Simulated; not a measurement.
**AsGaH9NSi: single point in a Gaussian basis from a Python script**

A script is to give a single point in a Gaussian basis; the system is AsGaH9NSi. SMILES: [SiH3][NH][GaH2-][AsH3+].

Program: an electronic-structure code through its Python package. Level of theory: PBE0+D3(BJ)/cc-pVDZ. These are calculated values, not measurements.

## 1. Starting point

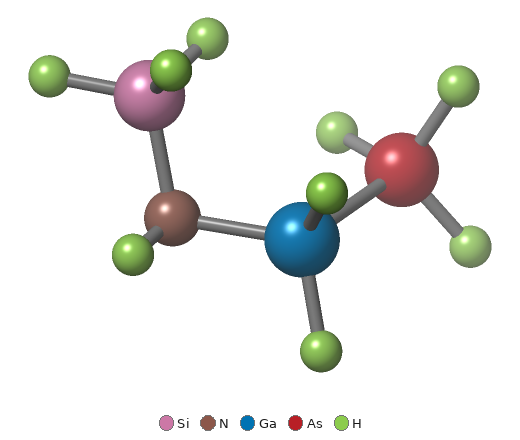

The starting structure, viewed from a chosen angle; silicon pink, nitrogen brown, gallium blue, arsenic red, hydrogen green.

No structure file is read: the coordinates are typed or built in the script.

## 2. The code

File energy.py:

```python
'''Electronic structure of the AsGaH9NSi molecule.'''

import dft as az
from ase import Atoms

atoms = Atoms(['Si', 'N', 'Ga', 'As', 'H', 'H', 'H', 'H', 'H', 'H', 'H', 'H', 'H'], positions=[
    [-1.6065, 1.0651, -0.6135],
    [-1.3869, -0.6698, -0.2304],
    [0.1143, -0.8131, 0.9474],
    [2.1791, -0.3682, -0.2968],
    [-1.8134, 1.828, 0.6272],
    [-2.7831, 1.2262, -1.4802],
    [-0.4176, 1.5732, -1.3146],
    [-2.2266, -0.9658, 0.3154],
    [0.1718, -2.3018, 1.5577],
    [-0.0302, 0.2477, 2.1512],
    [3.1682, -1.5606, -0.0855],
    [1.8231, -0.2218, -1.8124],
    [2.808, 0.961, 0.2346],
])
asgah9nsi = az.Crystal.molecule_from_ase(atoms)

calculation = (
    asgah9nsi.calculation()
    .basis(gaussian='cc-pVDZ')
    .functional('pbe0', dispersion='d3bj')
)
r = calculation.session().plan(threads=1).execute().report

for key in ('converged', 'free_energy_ev', 'reference_energy_ev', 'n_frozen', 'n_occupied', 'n_virtual'):
    print(f'{key:22s} {r[key]}')
```

## 3. The calls as engine input

The package turns the script's settings into the engine's input:

```yaml
crystal:
  periodic: [false, false, false]
  atoms:
    - { symbol: Si, position_ang: [-1.6065, 1.0651, -0.6135] }
    - { symbol: "N", position_ang: [-1.3869, -0.6698, -0.2304] }
    - { symbol: Ga, position_ang: [0.1143, -0.8131, 0.9474] }
    - { symbol: As, position_ang: [2.1791, -0.3682, -0.2968] }
    - { symbol: H, position_ang: [-1.8134, 1.828, 0.6272] }
    - { symbol: H, position_ang: [-2.7831, 1.2262, -1.4802] }
    - { symbol: H, position_ang: [-0.4176, 1.5732, -1.3146] }
    - { symbol: H, position_ang: [-2.2266, -0.9658, 0.3154] }
    - { symbol: H, position_ang: [0.1718, -2.3018, 1.5577] }
    - { symbol: H, position_ang: [-0.0302, 0.2477, 2.1512] }
    - { symbol: H, position_ang: [3.1682, -1.5606, -0.0855] }
    - { symbol: H, position_ang: [1.8231, -0.2218, -1.8124] }
    - { symbol: H, position_ang: [2.808, 0.961, 0.2346] }
basis:
  gaussian:
    orbitals: cc-pVDZ
hamiltonian:
  xc: pbe0
  dispersion: d3bj
```

## 4. Launch

Command:

```
$ python energy.py
```

What it wrote:

```text
converged              True
free_energy_ev         -122711.63099012602
reference_energy_ev    -122711.33433351776
n_frozen               0
n_occupied             [47, 47]
n_virtual              [84, 84]
```

It took 11 s on 1 thread of Arm Neoverse V1, shared host; peak memory 0.45 GiB.

## 5. The run's own record

From the engine's report, whether the script printed it or not:

```
             item          value
SCF cycles in all             18
         orbitals            131
total energy (eV)  -122711.63099
```

## 6. What came out

```
    quantity            value
total energy  -122711.6310 eV
```

**Reading.** The run converged in 18 cycles with 131 orbitals. What to keep in mind:
- Total energies depend on the basis set; only differences at equal settings carry meaning.
- The geometry is a force-field or estimated start, not a minimum of this method, and the basis set is short of its limit.
- Total less reference energy is the dispersion correction.
